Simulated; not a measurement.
## LaTe: single-point calculation

LaTe (Fm-3m, 2 atoms in the cell), computed with DFT PBE, scalar-relativistic, plane waves, PAW, no spin polarisation.

It belongs to a series of runs on one base structure; here: states of the whole zone by energy, transport at constant relaxation time. Figures and captions count atoms from 1; the log counts them from 0 in places.

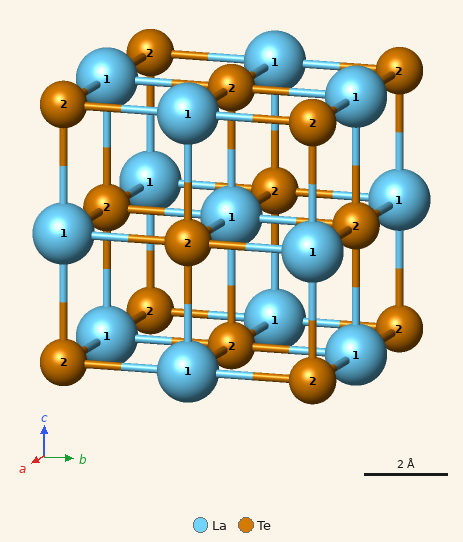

Fig. 1: The structure (ball-and-stick view of the cell 4 times as large as that of the calculation, set on its symmetry axes, seen slightly off an axis; atoms are numbered from 1 in the order of the input). Near neighbours in the crystal (not all of them lie inside the picture): La has 6 Te at 3.21 Å; Te has 6 La at 3.21 Å.

The input
```yaml
crystal:
  lattice:
    - [0.0, 3.2110005518, 3.2110005518]
    - [3.2110005518, 0.0, 3.2110005518]
    - [3.2110005518, 3.2110005518, 0.0]
  atoms:
    - { symbol: La, position: [0.5, 0.5, 0.5] }
    - { symbol: Te, position: [0.0, 0.0, 0.0] }
basis:
  ecutwfc: 420
  ecutrho_ratio: 4
kpoints:
  mp_grid: { grid: [10, 10, 10] }
hamiltonian:
  xc: pbe
scf:
  occupations: { method: gaussian, width: 0.05 }
output:
  forces: true
  stress: true
  eigenvalues: true
  states_by_energy: { minimum_broadening: 0.025 }
```

Run on 4 threads of Intel Xeon @ 2.50GHz (Skylake/Cascade Lake), 189 GiB of memory available, shared host.

Command:
```bash
dft run input.yaml --threads 4 --pin off --max-ram 9216MiB --backend cpu --events-out ev --progress --plain --runs-dir out
```

Output
```
Engine: dft, x86_64-unknown-linux-gnu
Pseudopotentials: kind: paw
Pseudopotential: La, paw, valence charge 11, recommended cutoff 420 eV (normal), La.paw
Pseudopotential: Te, paw, valence charge 16, recommended cutoff 420 eV (normal), Te.paw
Functional definition: PBE
  parameter kappa = 0.804
  parameter beta = 0.06672455060314922
  exchange = pbe_x(kappa = kappa, mu = beta*pi^2/3)
  correlation = pbe_c(beta = beta)
Crystal: 2 atoms, lattice volume = 66.214 Å³
Basis set: ecut = 420 eV, 1291 PW (Γ), exchange–correlation on 64×64×64 points (8 copies of the dense FFT grid, shifted against one another)
Bands: 18, of which v1, the nominal top of the filled ones, is band 14 counted from 1 (13 counted from 0)
Symmetry: 48 space group operations
Space group: Fm-3m (ITA 225), of the structure as read, at distance tolerance 4.0e-5 Å
k-points: 47 of 1000
Non-local potential: La, projectors of the file, l = 0: 3, l = 1: 2, l = 2: 2, l = 3: 3
Non-local potential: Te, projectors of the file, l = 0: 2, l = 1: 2, l = 2: 2, l = 3: 2
PAW form: soft (Blöchl's): semilocal exchange-correlation on the pseudo side does not see the compensation charge
PAW one-centre angular grid: La, 590 points (default); XC on 64 Gauss nodes
PAW one-centre angular grid: Te, 590 points (default); XC on 64 Gauss nodes
Initial density: superposition of atomic densities (neutral atoms: chi_scale 0, normalization atom), corrected by the library's trained network
Initial wavefunctions: pseudopotential atomic-orbital guess
Functional: x = pbe(κ = 0.804, μ = 0.2195149727645171), c = pbe(β = 0.06672455060314922)
SCF iter   1: F=—  HF=-13233.221959 eV  |F-HF|=—  |Δ(HF+E_count)|=         —  Δρ=1.88e-3  dr2=2.33e-3  ethr=1.77e-3  ⟨swp⟩=5.9  Hψ=3963  notcnv=0
preconditioner: auto → Kerker (q_TF=auto, 2.349 Å⁻¹)  [metal: Δε(μ)=0.020 eV  Ē_g=11.078 eV  σ=0.050 eV  W_gap=0.21  n_scr=14 (ndim 8)  ℏωp=17.7 eV  f_vac=0.000  D(μ)=1.61/eV (n_scr^D=14)]
SCF iter   2: F=—  HF=-13233.220294 eV  |F-HF|=—  |Δ(HF+E_count)|=   1.67e-3  Δρ=8.23e-4  dr2=5.86e-4  ethr=8.63e-6  ⟨swp⟩=2.0  Hψ=2054  notcnv=0  defer=14
SCF iter   3: F=—  HF=-13233.220233 eV  |F-HF|=—  |Δ(HF+E_count)|=   6.05e-5  Δρ=3.09e-4  dr2=9.93e-5  ethr=2.17e-6  ⟨swp⟩=3.0  Hψ=1645  notcnv=0  defer=14
SCF iter   4: F=—  HF=-13233.220238 eV  |F-HF|=—  |Δ(HF+E_count)|=   4.68e-6  Δρ=1.45e-4  dr2=2.45e-5  ethr=3.68e-7  ⟨swp⟩=2.3  Hψ=1240  notcnv=0  defer=14
SCF iter   5: F=—  HF=-13233.220242 eV  |F-HF|=—  |Δ(HF+E_count)|=   4.13e-6  Δρ=3.82e-5  dr2=1.12e-6  ethr=9.08e-8  ⟨swp⟩=2.0  Hψ=1045  notcnv=0  defer=14
SCF iter   6: F=-13233.220243 eV  HF=-13233.220243 eV  |F-HF|=2.03e-8  |Δ(HF+E_count)|=   4.77e-7  Δρ=1.06e-5  dr2=7.98e-8  ethr=3.70e-10  ⟨swp⟩=4.9  Hψ=4262  notcnv=0
SCF 1 converged in 6 iterations: F = -13233.220243 eV  dr2 = 7.98e-8
  greatest PAW one-centre occupation: 0.998 electrons in one spin orbital (limit 2), on the Te atom at site 1 (counted from 0), in its partial waves of l = 2
NSCF: frozen V_eff on 8 k-points
SCF converged after 6 iterations
Free energy (F): -13233.220243 eV
Harris-Foulkes:  -13233.220243 eV  (|F-HF|=2.03e-8)
Internal energy: -13233.218194 eV  (E = F + TS)
E sigma→0 (E₀):  -13233.219218 eV
Entropy (-TS):   -0.002049 eV (-1.024 meV/atom)
Fermi energy:    11.665915 eV
--- Per-component energies (eV) ---
  E_band       = -276.595586
  E_kinetic    = 373.583303
  E_local      = -1623.781767  (includes V_loc(G=0)·N_el)
  E_nonlocal   = -212.854600
  E_hartree    = 942.528184
  E_xc         = -264.244163
  E_vxc        = -252.673962  (∫ρ·V_xc dr)
  E_paw        = -10080.558658  (= ΣΔE_a)
  E_vpaw       = -445.918290  (= ΣTr[D̂ρ^β])
  E_aug_tail   = -0.000173  (compensation charges beyond the density's cutoff)
  E_ewald      = -2367.890320
  E_smearing   = -0.002049  (= −TS)
  E_closure    = -0.000000  (closes the sum)
  Σ components = -13233.220243   (vs F -13233.220243, Δ=0.00e0)
--- Forces (eV/Å), atoms counted from 1 ---
  atom   1  La     0.00000000    -0.00000000     0.00000000
  atom   2  Te    -0.00000000    -0.00000000     0.00000000
  max |Σ_I F_I| component: 1.33e-29 eV/Å
--- Stress (GPa, compression-positive) ---
        1.781949      -0.000000       0.000000
        0.000000       1.781949       0.000000
        0.000000      -0.000000       1.781949
  P = ⅓ Tr σ = 1.7819 GPa (17.819 kbar)
--- Band table (eV; the first three rows and the last of 47) ---
  k-point 0: bands = ["-25.8054", "-25.8054", "-25.7822", "-25.7822", "-25.7822", "-21.7938", "-5.4607", "-5.4607", "-5.4607", "-0.7069", "9.3192", "9.3192", "9.3192", "11.6278", "11.6278", "11.6278", "12.2907", "12.2907"]
  k-point 1: bands = ["-25.8054", "-25.8054", "-25.7821", "-25.7821", "-25.7821", "-21.7916", "-5.5140", "-5.4618", "-5.4618", "-0.6023", "8.8712", "9.0677", "9.0677", "11.6488", "11.7527", "11.7527", "12.5254", "12.5254"]
  k-point 2: bands = ["-25.8055", "-25.8055", "-25.7821", "-25.7820", "-25.7820", "-21.7857", "-5.6460", "-5.4646", "-5.4646", "-0.3287", "7.9971", "8.5730", "8.5730", "11.7117", "12.0647", "12.0647", "12.8272", "12.8272"]
  k-point 46: bands = ["-25.8079", "-25.8052", "-25.7820", "-25.7816", "-25.7811", "-21.7588", "-5.6966", "-5.6415", "-5.6251", "-0.0963", "7.7070", "8.0508", "8.2400", "11.6054", "12.4662", "12.9039", "12.9283", "12.9579"]
```

Results in brief

```tsv
quantity	value
outcome	converged
space group (tolerance 0.01 Å)	Fm-3m (225)
electrons treated	27
free energy	−13233.2202 eV
Fermi energy	11.666 eV
gap on the k-point mesh	none (metallic)
pressure	1.78 GPa
largest force (length of the vector)	under 0.001 eV/Å
wall time	1.9 min (CPU time 5.2 min)
peak memory	0.95 GiB
```
